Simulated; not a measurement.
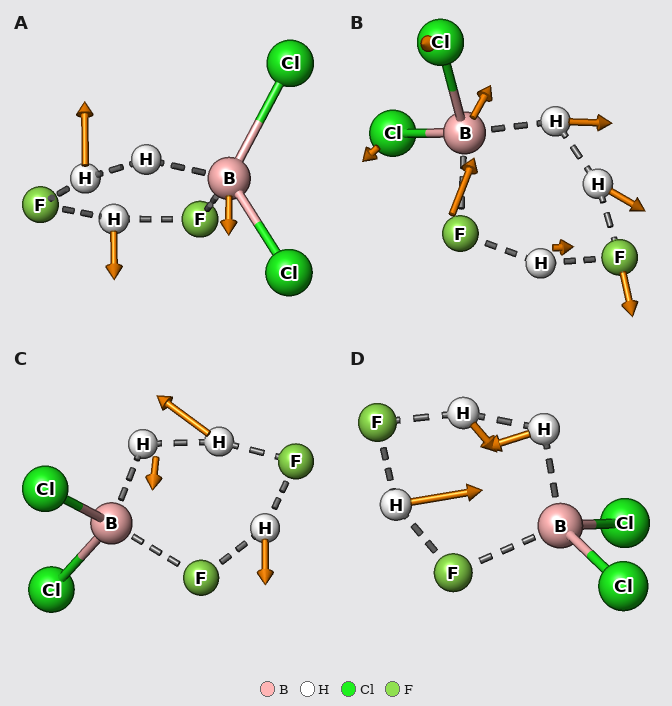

4 normal modes of one molecule or complex, as arrows. Broken sticks mark bonds that form or break. Harmonic vibrations computed with RKS PBE0-D4/def2-TZVP at a stationary point of the same level. It is a saddle point of order 1.

Match the panels to the wavenumbers 331 cm⁻¹, 927 cm⁻¹, 1694 cm⁻¹, 2228 cm⁻¹.

A: 927 cm⁻¹
B: 331 cm⁻¹
C: 2228 cm⁻¹
D: 1694 cm⁻¹

Run time: the PBE0-D4/def2-TZVP vibrational analysis behind this (8 atoms in its input) needed 95 s of wall time on 4 threads of Arm Neoverse V1. The host was shared with other jobs. The program was a development build.
